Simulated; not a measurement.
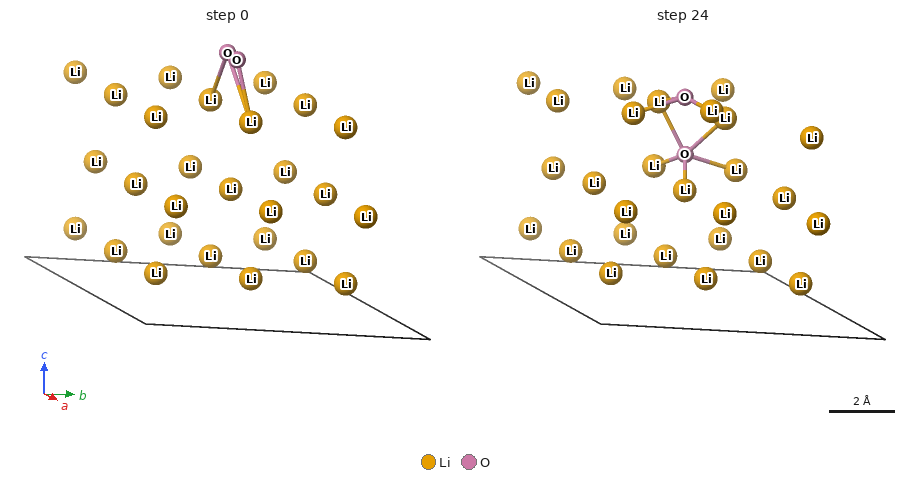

The structure of a slab of composition Li$_{27}$O$_{2}$ before (left) and after (right) a constrained relaxation, at one scale.

Style: ball-and-stick. Shown: the cell of the calculation, outlined in the plane, without the vacuum (origin shifted), slightly off an axis.

It is O2 on Li(110), set down by a guess. The run prepares the start of a later molecular dynamics calculation, from a guessed geometry. 9 atoms are held fixed.

The calculation used DFT PBE, scalar-relativistic, plane waves, PAW. Settings: plane-wave cutoff 420 eV; k-point mesh 2 × 2 × 1; occupations fermi dirac; smearing width 0.15 eV; collinear spin; atoms relaxed in a fixed cell; force threshold 0.08 eV/Å; at most 25 steps.

Q: What changed between the two?

A: The relaxation stopped without meeting its thresholds, so the last structure isn't shown to be converged. It used up its limit of 25 steps. The largest move is that of an O atom, 3.84 Å at 23° to the normal (−c side). Largest moves by element: O 3.84 Å, Li 1.18 Å. The lattice vectors keep their values. Some distances before and after: Li–O 5.431 → 1.752 Å, Li–O 5.216 → 1.792 Å, Li–O 4.291 → 1.815 Å, Li–O 3.468 → 1.746 Å. New near contacts form, among them: Li–O (3.10 → 2.11 Å), Li–O (3.15 → 1.74 Å), Li–O (3.45 → 2.09 Å), Li–O (3.47 → 1.75 Å). Near contacts open, among them: O–O (1.32 → 2.93 Å). After 24 geometry steps the energy has fallen by 7.354 eV per cell of the calculation. The largest force component goes from 1.8 to 0.58 eV/Å. The program noted that the starting moments weren't kept. Cost: 12 min on 2 threads of Intel(R) Xeon(R) Platinum 8488C (Sapphire Rapids), with other jobs on the host, peak memory 2.3 GiB.
